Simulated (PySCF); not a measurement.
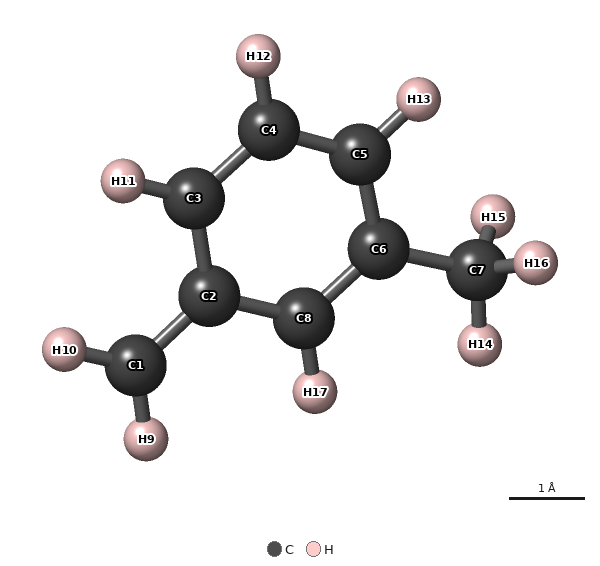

*The structure (ball-and-stick view, seen at a tilt; atoms are numbered from 1 in the order of the input).*

Bond lengths as drawn: C–C 1.36 to 1.49 Å and C–H 1.08 to 1.09 Å.

**NMR shielding calculation, with input and output: C$_{8}$H$_{9}$ (charge +1)**

The run: NMR shielding calculation of C$_{8}$H$_{9}$, charge +1, SMILES [CH2+]c1cccc(C)c1. Method and program: GIAO PBE0/6-31G* NMR shielding, non-relativistic, gas phase (PySCF 2.14.0).

The geometry comes from this level: GFN2-xTB. It belongs to a series of runs on one base structure; here: PBE0/6-31G*; grid level 3. Figures and captions count atoms from 1; the log counts them from 0 in places.

## Input
```
{"job": {"kind": "nmr", "xc": "PBE0", "basis": "6-31G*", "pop": false, "grid": 3}, "charge": 1, "multiplicity": 1}
C      2.452375    -1.170589     0.249461
C      1.360324    -0.360737     0.146448
C      1.500211     1.070261     0.206256
C      0.391207     1.865592     0.100183
C     -0.871813     1.287852    -0.068184
C     -1.062310    -0.107762    -0.128316
C     -2.433297    -0.658341    -0.299596
C      0.046868    -0.915925    -0.022361
H      2.365020    -2.246759     0.206580
H      3.445587    -0.764989     0.375797
H      2.484114     1.495010     0.336090
H      0.481819     2.940480     0.144556
H     -1.737261     1.931188    -0.156187
H     -2.430537    -1.744032    -0.293795
H     -3.084357    -0.303599     0.498194
H     -2.861237    -0.314921    -1.240602
H     -0.053711    -1.990700    -0.064434
```

The first line tells a small driver script what to run in PySCF; the rest is the geometry in Å.

Run on 1 CPU thread, shared host.

Command:
```bash
OMP_NUM_THREADS=1 python <driver script> task.json out
```

## What the program printed
```
coarse grid: 14272 points
cycle   1  E = -309.6432378167  dE =  1.462e+00  |g| = 2.849e-01  |ddm| = 3.983e+00
cycle   2  E = -309.6275954540  dE =  1.564e-02  |g| = 3.629e-01  |ddm| = 7.672e-01
cycle   3  E = -309.6630459875  dE = -3.545e-02  |g| = 1.221e-01  |ddm| = 4.627e-01
cycle   4  E = -309.6672355308  dE = -4.190e-03  |g| = 3.903e-02  |ddm| = 1.504e-01
cycle   5  E = -309.6676383071  dE = -4.028e-04  |g| = 1.102e-02  |ddm| = 4.329e-02
cycle   6  E = -309.6676684223  dE = -3.012e-05  |g| = 3.083e-03  |ddm| = 1.186e-02
cycle   7  E = -309.6676708120  dE = -2.390e-06  |g| = 1.016e-03  |ddm| = 3.658e-03
final grid: 201216 points
cycle   8  E = -309.5955457211  dE = -4.132e-05  |g| = 7.224e-03  |ddm| = 3.197e-02
cycle   9  E = -309.5955472548  dE = -1.534e-06  |g| = 6.990e-03  |ddm| = 1.494e-02
cycle  10  E = -309.5955598654  dE = -1.261e-05  |g| = 1.854e-03  |ddm| = 8.268e-03
cycle  11  E = -309.5955608914  dE = -1.026e-06  |g| = 3.148e-04  |ddm| = 2.139e-03
cycle  12  E = -309.5955609186  dE = -2.719e-08  |g| = 1.199e-04  |ddm| = 4.028e-04
cycle  13  E = -309.5955609222  dE = -3.589e-09  |g| = 3.049e-05  |ddm| = 1.246e-04
cycle  14  E = -309.5955609224  dE = -1.843e-10  |g| = 1.476e-05  |ddm| = 4.395e-05
```

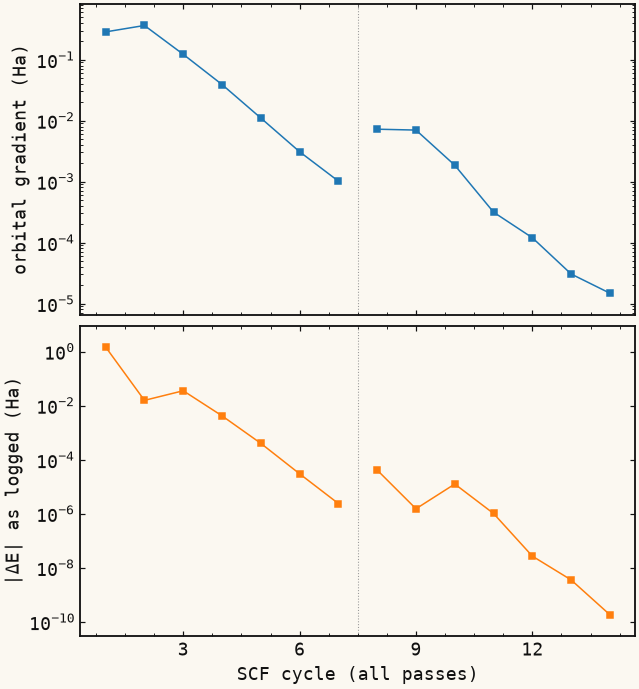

*Convergence of the self-consistent field: orbital gradient and size of the energy change against the SCF cycle. The dotted line marks the change from a coarse to the final integration grid.*

The first 7 cycles use a coarse grid, the final grid takes over at cycle 8, and the field converges after 14 cycles in all.

```
converged SCF energy = -309.5955609224

GIAO shielding tensors (ppm)
atom      isotropic    diamagn.    paramagn.     s11        s22        s33       span
  0 C        3.713     260.510    -256.797    -96.184    -52.673    159.995    256.180
  1 C       59.471     253.811    -194.341    -28.966     16.020    191.358    220.324
  2 C       46.098     259.699    -213.601    -50.064     15.215    173.144    223.209
  3 C       66.536     258.263    -191.728    -27.722     43.082    184.247    211.969
  4 C       30.752     259.960    -229.208    -69.962    -12.021    174.238    244.200
  5 C       52.445     253.022    -200.577    -32.168      7.376    182.127    214.295
  6 C      174.917     250.401     -75.483    159.510    167.951    197.291     37.780
  7 C       46.487     262.566    -216.079    -45.332     26.438    158.356    203.688
  8 H       23.194      29.506      -6.312     18.390     23.419     27.772      9.382
  9 H       23.201      28.365      -5.164     18.669     23.446     27.488      8.820
 10 H       23.748      28.768      -5.020     21.507     22.527     27.210      5.703
 11 H       24.025      27.422      -3.397     21.121     23.891     27.062      5.941
 12 H       23.193      29.653      -6.460     20.001     20.923     28.655      8.653
 13 H       29.806      29.259       0.547     24.872     29.463     35.084     10.212
 14 H       29.362      28.639       0.722     25.102     28.163     34.820      9.717
 15 H       29.347      28.584       0.763     25.255     27.966     34.820      9.566
 16 H       23.922      32.518      -8.596     21.270     21.735     28.762      7.492
```

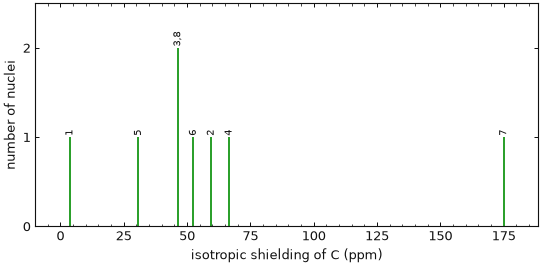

*Isotropic shieldings of the carbon nuclei in this fixed geometry, labelled by atom number; shielding grows to the right, so chemical shift grows to the left.*

The least shielded is C1 (3.7 ppm), the most shielded C7 (174.9 ppm).

## Results in brief

| quantity | value |
| --- | --- |
| outcome | converged |
| total energy | −309.595561 hartree |
| HOMO | −12.25 eV |
| LUMO | −8.59 eV |
| isotropic shielding, C | 3.7 to 174.9 ppm |
| isotropic shielding, H | 23.2 to 29.8 ppm |
| wall time | 14 s |
| peak memory | 0.92 GiB |

Settings chosen away from the usual ones: PBE0/6-31G*; grid level 3.

Hardware: one thread of Intel Xeon 6975P-C. The machine was shared with other jobs.
